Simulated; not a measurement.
## TiTe2 monolayer (2H): optical mode 1 E'' against strain, fitted and tested on a withheld row

System: TiTe2 monolayer (2H), 1 Ti and 2 Te in the cell. From the study “TiTe2 monolayer (2H) under biaxial strain in the plane of the sheet”.

Method: DFT PBE, scalar-relativistic, plane waves, PAW; PAW set soft_1. Settings shared by all rows: cutoff 420 eV, 12×12×1 k-mesh. At strain (%) -3 and -2 the gap on the mesh is under 0.05 eV, where mesh and smearing no longer suit, so these members are left out. These are harmonic frequencies at zero temperature: anharmonic shifts, linewidths and thermal expansion are left out. Spin-orbit coupling is left out, which can matter for the heavy elements here. The starting cell was built on a prototype and not taken from a measurement. Only the zone centre was solved, so an instability at another wavevector cannot show here. In a sheet the LO-TO splitting vanishes at the zone centre, so no such term is missing here.

Optical modes are counted from below at rest and tracked from member to member by their patterns, and modes that stay within 0.3 cm⁻¹ of each other stand once; labels, where given, are those at rest; members with a gap under 0.05 eV are left out; the cell is clamped and the atoms are relaxed.

Results; the value marked ? is withheld:

| strain (%) | optical mode 1 E'' (cm⁻¹) |
| --- | --- |
| -1 | 58.84 |
| 0 | 57.06 |
| 1 | 54.80 |
| 2 | 52.06 |
| 3 | 48.81 |
| 4 | 44.95 |
| 5 | ? |

Q: What optical mode 1 E'' should the row at strain = 5 % hold? Fit a suitable law to the other rows.

**Law.** A mode that keeps its pattern shifts smoothly with strain, linearly at first; a parabola holds the slope and its change. In symbols, ω = c0 + c1 x + c2 x², x in %, with optical mode 1 E'' in cm⁻¹.

**Fit.** Least squares on 6 rows gives c0 = 57.0789, c1 = -2.0004 and c2 = -0.25643.

| strain (%) | computed | fit | computed − fit |
| --- | --- | --- | --- |
| -1 | 58.84 | 58.823 | 0.017 |
| 0 | 57.06 | 57.079 | -0.019 |
| 1 | 54.80 | 54.822 | -0.022 |
| 2 | 52.06 | 52.052 | 0.008 |
| 3 | 48.81 | 48.770 | 0.040 |
| 4 | 44.95 | 44.974 | -0.024 |

At zero strain the mode shifts by -2 cm⁻¹, or -3.5 %, for each percent of strain.

**Prediction.** At strain = 5 % the law predicts 40.666 cm⁻¹. The computed value is 40.35 cm⁻¹, 0.316 below the prediction (0.8 % of it). The row lies beyond the fitted rows, so this is an extrapolation. The miss is 13 times the rms residual of the fit, 0.024.

So the prediction fails: the law follows the fitted rows but not this one.

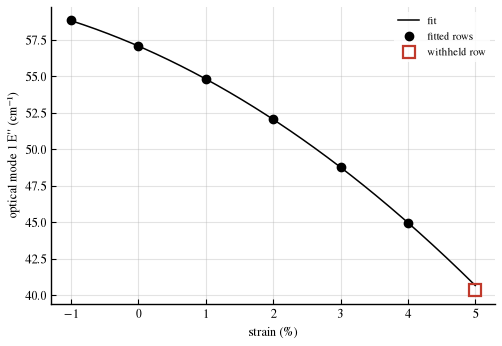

The rows, the fitted law and the withheld row.

Wall times in the study that this comes from, which may hold more runs than are used here (PBE, TiTe2, 3 atoms, k-mesh 12×12×1, cutoff 420 eV), all on 4 threads of Arm Neoverse V1, shared host:

| run | runs | wall time |
| --- | --- | --- |
| cell relaxation | 2 | 21 to 38 s each |
| DFPT phonons | 7 | 91 s to 1.8 min each |
| relaxation of atoms | 6 | 20 to 27 s each |

[Hosts, paths, dates, database ids (printed as entryN), source tags and the programs' standing remarks are cut or masked in the printed files.]
